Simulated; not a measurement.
## Single-point calculation of RaF$_{4}$ (part 3 of 3)

The same run, continued: RaF$_{4}$ (slab, 5 atoms in the cell); DFT r2SCAN, scalar-relativistic, plane waves, PAW, no spin polarisation; cutoff 600 eV, 6×6×1 k-mesh, Gaussian smearing of 0.05 eV. It belongs to a series of runs on one base structure; here: (0 0 1) slab cut from the bulk.

Geometry of the input (Å; fractional positions):
```
4.3449  0.0000  0.0000
-2.1724  3.7628  0.0000
0.0000  0.0000  26.0883
F  0.3333  0.6667  0.2875
F  0.6667  0.3333  0.4631
Ra 0.0000  0.0000  0.5000
F  0.3333  0.6667  0.5369
F  0.6667  0.3333  0.7125
```

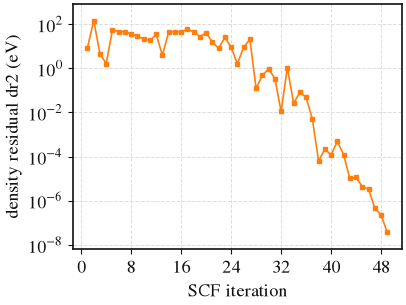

Figure 1. Convergence of the self-consistent field: density residual dr2 against the SCF iteration. The residual falls unevenly and jumps up by a factor of two or more 11 times on the way down.

```
WARN: The output density's exchange-correlation potential varies sharply where the density is thin. Do not read a vacuum level from v_tot or v_xc, or from such a field of the output density. On a cell that repeats whose density bears no net charge and no dipole along the vacuum's axis use v_es (v_loc + v_h of the components); under efield.dipole_correction with no amplitude use v_es + v_field, which holds any external_charges[].barrier, or the levels of the report's work_function block, which leave it out; under a non-zero efield.amplitude the vacuum is tilted and has no level; on a cell that repeats and bears such a dipole with no correction it is tilted too, and efield.dipole_correction with no amplitude gives each side of its ramp a level where efield: is served; in a cell that repeats whose density bears a net charge (total_charge, or a fill off its count) it is curved and has none; of a slab under crystal.periodic whose density bears no net charge use v_es, which has a level on each side, short of where the two are joined; of another it falls or rises all the way out and has none; of a slab beside external_charges read slab_vacuum_level instead, which it has where they leave it neutral. The grid or the basis barely resolves most such structure, and the values can differ between equally converged runs; as a rule a tighter scf.convergence.dr2_threshold does not remove it. Where the density itself ripples (under the LDA too) a higher basis.ecutwfc lessens it. The files hold the spikes' plane waves up to the density's cutoff. Files: v_tot_of_output_density and the like, and their columns of v_z.tsv (output.write_potential); v_xc_of_output_density and the like, and their columns of v_comp_z.tsv (output.write_potential_components). Measured: with its Gaussian average of σ = 0.25 Å subtracted twice, the exchange-correlation potential is over 0.1 eV at 33112 of the grid points where the equally averaged density (valence and model cores) is under 1e-3 e/Å³, and 5.18 eV at the most among them, at an averaged density of 9.5e-5 e/Å³. The input density's (outcome.potential() and, of a run that writes arrays, v_tot and v_xc) is over 0.1 eV, so measured, at 29848 points of its own thin density, 5.26 eV at the most. See output.write_potential in the manual, Limitations
SCF converged after 49 iterations
Free energy (F): -18602.345932 eV
Harris-Foulkes:  -18602.345932 eV  (|F-HF|=1.35e-8)
Internal energy: -18602.250087 eV  (E = F + TS)
E sigma→0 (E₀):  -18602.298009 eV
Entropy (-TS):   -0.095845 eV (-19.169 meV/atom)
Fermi energy:    -8.148484 eV
Dipole field:    D = -0.000026 V/Å  (p = -0.000061 e·Å, saw-weighted, corrected)
Work function:   Φ+ = 11.3556 eV   Φ− = 11.3549 eV
Levels:          The Fermi level and band energies are counted from a zero that moves with the ramp; work functions are not
--- Per-component energies (eV) ---
  E_band       = -1251.767698
  E_kinetic    = 1144.312661
  E_local      = -28890.186887  (includes V_loc(G=0)·N_el)
  E_nonlocal   = 775.184909
  E_hartree    = 13522.951842
  E_xc         = -897.705491
  E_vxc        = -679.881067  (∫ρ·V_xc dr)
  E_paw        = -12257.231197  (= ΣΔE_a)
  E_vpaw       = -698.301613  (= ΣTr[D̂ρ^β])
  E_aug_tail   = 0.000520  (compensation charges beyond the density's cutoff)
  E_vtau       = 51.200774  (kinetic-family band-sum trace: ∫τ·v_τ [+ j·A + Jᵃ·Aᵃ] dr)
  E_efield     = 0.000000  (sawtooth field / dipole correction)
  E_vefield    = 0.000000  (∫n·V_field dr)
  E_ewald      = 8000.173173
  E_core_change = 0.250384  (= ΣΔE_core)
  E_smearing   = -0.095845  (= −TS)
  E_closure    = 0.000000  (closes the sum)
  Σ components = -18602.345932   (vs F -18602.345932, Δ=0.00e0)
--- Forces (eV/Å), atoms counted from 1 ---
  atom   1  F      0.00000000    -0.00000000     0.04060710
  atom   2  F     -0.00000000    -0.00000000     0.24961450
  atom   3  Ra    -0.00000000    -0.00000000     0.00000064
  atom   4  F      0.00000000     0.00000000    -0.24961171
  atom   5  F      0.00000000     0.00000000    -0.04060887
  max |Σ_I F_I| component: 1.65e-6 eV/Å
--- Band table (eV; the first three rows and the last of 7) ---
  k-point 0: bands = ["-68.1583", "-68.1452", "-68.1452", "-68.1089", "-68.1089", "-33.7793", "-28.3789", "-28.3042", "-28.1633", "-28.1633", "-15.0415", "-14.9069", "-14.9069", "-9.4655", "-9.4655", "-8.9677", "-8.5322", "-8.2681", "-8.2681", "-8.1992", "-8.1989", "-8.1526", "-8.1526", "-8.1526", "-8.1526", "-0.8310", "0.9810", "1.8828", "2.2785"]
  k-point 1: bands = ["-68.1583", "-68.1452", "-68.1452", "-68.1089", "-68.1088", "-33.7494", "-28.3848", "-28.3528", "-28.1624", "-28.1624", "-15.1141", "-14.9987", "-14.9276", "-9.3203", "-9.2139", "-9.0286", "-8.5401", "-8.3036", "-8.2536", "-8.1951", "-8.1948", "-8.1751", "-8.1751", "-8.1575", "-8.1575", "-0.3882", "0.9360", "1.8880", "2.1849"]
  k-point 2: bands = ["-68.1583", "-68.1452", "-68.1452", "-68.1089", "-68.1087", "-33.6880", "-28.4661", "-28.3821", "-28.1607", "-28.1607", "-15.2897", "-15.1693", "-14.9175", "-9.2124", "-9.0694", "-8.7254", "-8.5134", "-8.3057", "-8.2194", "-8.2193", "-8.1953", "-8.1873", "-8.1871", "-8.1674", "-8.1674", "0.4126", "0.7167", "2.0888", "2.7665"]
  k-point 6: bands = ["-68.1582", "-68.1452", "-68.1452", "-68.1088", "-68.1088", "-33.6406", "-28.4667", "-28.4666", "-28.1594", "-28.1594", "-15.2387", "-15.1992", "-15.1992", "-9.1825", "-8.5733", "-8.5732", "-8.4115", "-8.3804", "-8.3803", "-8.2135", "-8.2135", "-8.2134", "-8.2134", "-8.1815", "-8.1815", "1.0153", "1.0153", "1.2803", "3.4289"]
```

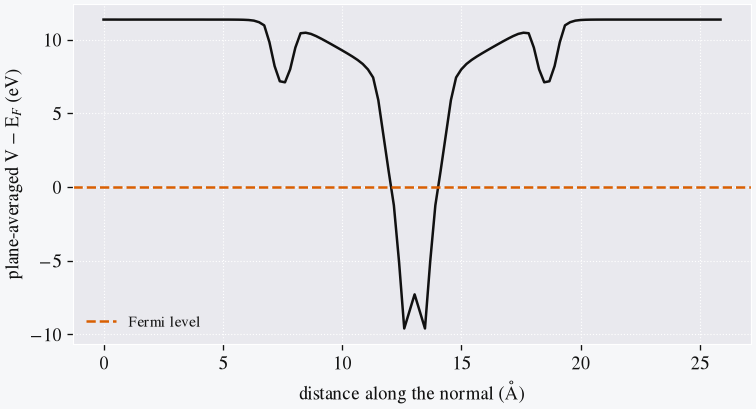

Figure 2. Plane average of the electrostatic potential energy of an electron across the cell, from the Fermi level. The vacuum level lies 11.36 eV above the Fermi level.

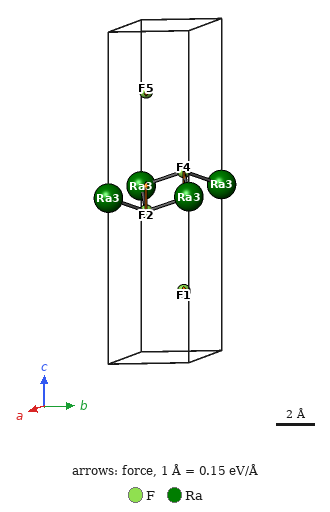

Figure 3. Forces on the atoms as orange arrows (ball-and-stick view of the cell of the calculation, with the vacuum cut short, seen slightly off an axis; atoms are numbered from 1 in the order of the input). The largest act on F2, F4 (0.25 eV/Å). The geometry is not a stationary point of this energy.

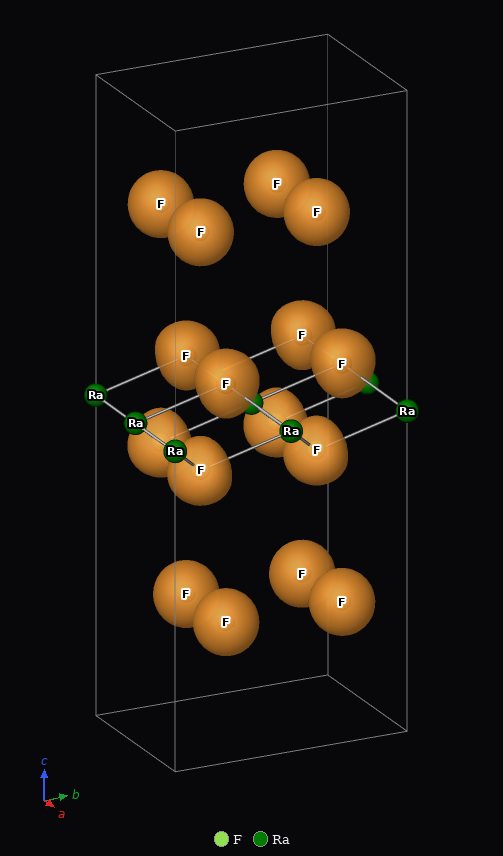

Figure 4. Isosurface of the electron localisation function at 0.65 (orange), seen slightly off an axis. Only the valence region is drawn (cores and ρ < 0.01 e/Å³ removed). Sticks mark near contacts. Counts are for one cell; the picture repeats the cell along the surface. Profiles from the grid: Ra–F (2.69 Å): the ELF is about 0.20 at the midpoint and 0.10 at its lowest between the atoms; a polar contact without a shared pair, in a metal. In a PAW calculation such maps are meaningful between the atoms, not at the nuclei.

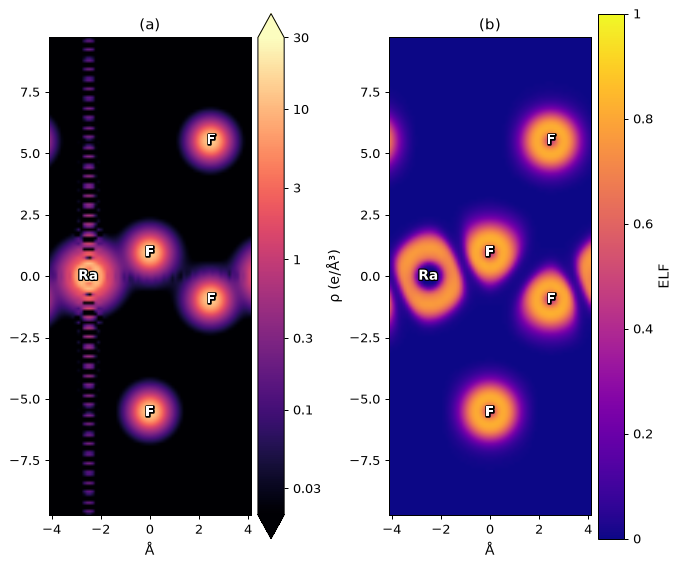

Figure 5. (a) valence pseudo-density; (b) electron localisation function on the (110) plane of the calculation cell, a cut from vacuum to vacuum. The plane passes through F and Ra nuclei. Ra–F (2.69 Å): ρ is about 0.28 e/Å³ halfway, with its minimum of 0.22 e/Å³ about 1.5 Å from Ra; the ELF is about 0.20 at the midpoint and 0.10 at its lowest between the atoms (a polar contact without a shared pair, in a metal). The density dies away to nearly zero in the vacuum. The strong features right at Ra lie inside the PAW spheres (semicore, d or f shells) and say nothing about bonding.

Key numbers

| quantity | value |
| --- | --- |
| outcome | converged |
| electrons treated | 48 |
| free energy | −18602.3459 eV |
| work function, top face | 11.36 eV |
| work function, bottom face | 11.35 eV |
| Fermi energy | −8.148 eV |
| gap on the k-point mesh | none (metallic) |
| work function (upper face) | 11.36 eV |
| largest force (length of the vector) | 0.250 eV/Å |
| wall time | 72 s (CPU time 2.4 min) |
| peak memory | 2.6 GiB |

Notes

Warnings of the run: the exchange-correlation potential is rough where the density is thin. Spin–orbit coupling is left out, which matters for Ra.

Hardware: 2 threads of Arm Neoverse V2. The host was shared with other jobs. The program was a development build.
